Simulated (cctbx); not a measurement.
# What bonding does to the structure factors of BeCo

BeCo in the cubic space group Pm3̄m, a = 2.594 Å. Static structure factors of the conventional cell, from a density by PBE in GPAW (a 450 eV cutoff and 9 × 9 × 9 k-points), are set against those of free spherical atoms at the same places. The cell and the atoms were relaxed with PBE first. The run is spin-polarised and started ferromagnetic.

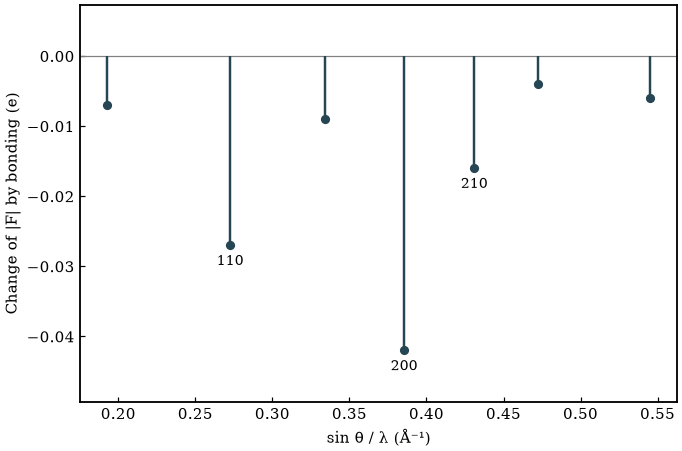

Among the reflections shown the largest change is on 200: |F| goes from 16.59 to 16.55 e, a change of −0.3 %.

```
reflection  d (Å)  free atoms (e)  crystal (e)  change (e)
       100  2.594           19.16        19.15      −0.007
       110  1.834           20.25        20.23      −0.027
       111  1.498           14.94        14.93      −0.009
       200  1.297           16.59        16.55      −0.042
       210  1.160           12.38        12.36      −0.016
       211  1.059           14.24        14.24      −0.004
       220  0.917           12.58        12.58      −0.006
```

Whether BeCo takes this structure at room conditions isn't tested here.

Unless a measurement is named, the values are calculated.

Wall times in the study that this comes from, which may hold more runs than are used here (BeCo), on shared hosts:

| program | run | level | atoms | k-mesh | cutoff | hardware | wall time |
| --- | --- | --- | --- | --- | --- | --- | --- |
| GPAW | SCF and density | PBE, spin-polarised | 2 | 9×9×9 | 450 eV | 4 MPI ranks of Arm Neoverse V2 | 4.8 s |
| cctbx | structure factors | – | – | – | – | 1 thread of Arm Neoverse V2 | 0.22 s |

Each time is that of one step. Some steps read the files of earlier runs, which need not all be listed here.
